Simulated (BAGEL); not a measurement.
**UHF/def2-SVP (density fitting with qzvpp-jkfit) run of SiHSeCl2 (SMILES Cl[Si](Cl)[SeH])**

What is the vertical ionisation energy of SiHSeCl2 at UHF/def2-SVP (density fitting with qzvpp-jkfit)? 

The calculation is run with BAGEL 1.2.2.

### Step 1. The molecule

SiHSeCl2 has 5 atoms, charge 0, and is taken as a doublet. SMILES: `Cl[Si](Cl)[SeH]`. Geometry: relaxed at PBE0-D4/def2-TZVP. This is one conformer, not always the lowest.

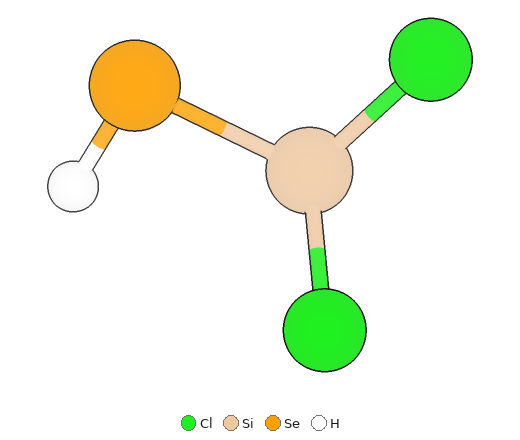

The structure, seen from a chosen angle (chlorine green, silicon light orange, selenium orange, hydrogen white).

### Step 2. The energy at UHF/def2-SVP (density fitting with qzvpp-jkfit)

calc.json

```json
{ "bagel" : [

{
  "title" : "molecule",
  "basis" : "svp",
  "df_basis" : "qzvpp-jkfit",
  "angstrom" : true,
  "geometry" : [
    { "atom" : "Cl", "xyz" : [    0.894500,    0.032400,    1.914100 ] },
    { "atom" : "Si", "xyz" : [   -0.006200,   -0.719500,    0.224600 ] },
    { "atom" : "Cl", "xyz" : [    1.355300,   -1.834300,   -0.829600 ] },
    { "atom" : "Se", "xyz" : [   -0.687500,    0.914800,   -1.202000 ] },
    { "atom" : "H", "xyz" : [   -1.506200,    1.533000,   -0.148600 ] }
  ]
},
{
  "title" : "uhf",
  "nopen" : 1
},
{
  "title" : "print",
  "file" : "orbitals.molden",
  "orbitals" : true
}

]}
```

Run with:

```bash
$ BAGEL_NUM_THREADS=1 BAGEL calc.json > calc.out
```

What it wrote:

```text
* using 1 threads per process

  ===============================================================
  ===============================================================

  *** Geometry ***

  { "atom" : "Cl", "xyz" : [      1.690360,      0.061227,      3.617125 ] },
  { "atom" : "Si", "xyz" : [     -0.011716,     -1.359658,      0.424432 ] },
  { "atom" : "Cl", "xyz" : [      2.561146,     -3.466325,     -1.567717 ] },
  { "atom" : "Se", "xyz" : [     -1.299187,      1.728721,     -2.271451 ] },
  { "atom" : "H", "xyz" : [     -2.846305,      2.896950,     -0.280813 ] },

  Number of auxiliary basis functions:      668

  Since a DF basis is specified, we compute 2- and 3-index integrals:
    o Being stored without compression. Storage requirement is 0.044 GB

  Number of basis functions:       91
  Number of electrons      :       83

    * METHOD: MOLECULE                             0.44

  *** Open-shell HF ***

  === Nuclear Repulsion ===
   472.2183087653

      * DIIS with orbital gradients will be used.

  === UHF iteration (svp) ===
      0      -3607.68433424          0.01615479           0.42
      1      -3607.74949800          0.00882573           0.36
      2      -3607.76563711          0.00507649           0.35
      3      -3607.77105884          0.00075586           0.41
      4      -3607.77180361          0.00022848           0.35
      5      -3607.77187161          0.00009302           0.34
      6      -3607.77189644          0.00003489           0.34
      7      -3607.77190182          0.00001560           0.37
      8      -3607.77190364          0.00000728           0.34
      9      -3607.77190432          0.00000339           0.35
     10      -3607.77190443          0.00000156           0.35
     11      -3607.77190444          0.00000073           0.35
     12      -3607.77190445          0.00000029           0.35
     13      -3607.77190445          0.00000013           0.35
     14      -3607.77190445          0.00000006           0.35
     15      -3607.77190445          0.00000003           0.35
     16      -3607.77190445          0.00000002           0.35
     17      -3607.77190445          0.00000001           0.37
     18      -3607.77190445          0.00000001           0.35
    * SCF iteration converged.

    * S^2 (UHF) is 0.7582

    * Permanent dipole moment:
           (    0.628065,    -0.112827,    -0.139429) a.u.

    * METHOD: UHF                                  7.18

    * METHOD: PRINT                                0.03

  ===============================================================
```

Wall time 8.1 s (1 thread of AMD EPYC 7B13 (Zen 3), shared host); peak memory 0.2 GiB.

### Step 3. The singlet cation, same level

input.json

```json
{ "bagel": [

{
  "title": "molecule",
  "basis": "svp",
  "df_basis": "qzvpp-jkfit",
  "angstrom": true,
  "geometry": [
    { "atom": "Cl", "xyz": [    0.894500,    0.032400,    1.914100 ] },
    { "atom": "Si", "xyz": [   -0.006200,   -0.719500,    0.224600 ] },
    { "atom": "Cl", "xyz": [    1.355300,   -1.834300,   -0.829600 ] },
    { "atom": "Se", "xyz": [   -0.687500,    0.914800,   -1.202000 ] },
    { "atom": "H", "xyz": [   -1.506200,    1.533000,   -0.148600 ] }
  ]
},
{ "title": "hf", "charge": 1 },
{ "title": "print", "file": "orbitals.molden", "orbitals": true }

]}
```

Run with:

```bash
$ BAGEL_NUM_THREADS=1 BAGEL input.json > input.out
```

What it wrote:

```text
* using 1 threads per process

  ===============================================================
  ===============================================================

  *** Geometry ***

  { "atom" : "Cl", "xyz" : [      1.690360,      0.061227,      3.617125 ] },
  { "atom" : "Si", "xyz" : [     -0.011716,     -1.359658,      0.424432 ] },
  { "atom" : "Cl", "xyz" : [      2.561146,     -3.466325,     -1.567717 ] },
  { "atom" : "Se", "xyz" : [     -1.299187,      1.728721,     -2.271451 ] },
  { "atom" : "H", "xyz" : [     -2.846305,      2.896950,     -0.280813 ] },

  Number of auxiliary basis functions:      668

  Since a DF basis is specified, we compute 2- and 3-index integrals:
    o Being stored without compression. Storage requirement is 0.044 GB

  Number of basis functions:       91
  Number of electrons      :       83

    * METHOD: MOLECULE                             0.45

  *** RHF ***

  === Nuclear Repulsion ===
   472.2183087653

      * DIIS with orbital gradients will be used.

  === RHF iteration (svp) ===
      0      -3607.32106302          0.01191096           0.19
      1      -3607.40808974          0.00794692           0.23
      2      -3607.45878110          0.00090273           0.17
      3      -3607.45997967          0.00032506           0.17
      4      -3607.46007952          0.00009148           0.17
      5      -3607.46010208          0.00003430           0.17
      6      -3607.46010692          0.00001776           0.17
      7      -3607.46010886          0.00000807           0.19
      8      -3607.46010928          0.00000420           0.17
      9      -3607.46010939          0.00000140           0.17
     10      -3607.46010940          0.00000047           0.17
     11      -3607.46010940          0.00000020           0.17
     12      -3607.46010940          0.00000008           0.16
     13      -3607.46010940          0.00000004           0.17
     14      -3607.46010940          0.00000002           0.17
     15      -3607.46010940          0.00000001           0.19
     16      -3607.46010940          0.00000001           0.17
    * SCF iteration converged.

    * Permanent dipole moment:
           (    1.051659,     0.278028,    -0.558371) a.u.

    * METHOD: HF                                   3.37

    * METHOD: PRINT                                0.03

  ===============================================================
```

Wall time 4.2 s (1 thread of AMD EPYC 7B13 (Zen 3), shared host); peak memory 0.2 GiB.

### Step 4. Results

Level: UHF/def2-SVP (density fitting with qzvpp-jkfit).

| quantity | value |
| --- | --- |
| doublet SiHSeCl2: total energy | -3607.77190 Eh |
| doublet SiHSeCl2: dipole moment | 1.66 D |
| doublet SiHSeCl2: ⟨S²⟩ | 0.758 |
| singlet cation: total energy | -3607.46011 Eh |
| singlet cation: HOMO energy | -15.93 eV |
| singlet cation: LUMO energy | -7.46 eV |
| singlet cation: HOMO–LUMO gap | 8.47 eV |
| vertical ionisation energy (to the singlet cation) | 8.484 eV |

The vertical ionisation energy comes to 8.48 eV (196 kcal/mol). Only the singlet of the ionised species was computed; a triplet could lie lower.
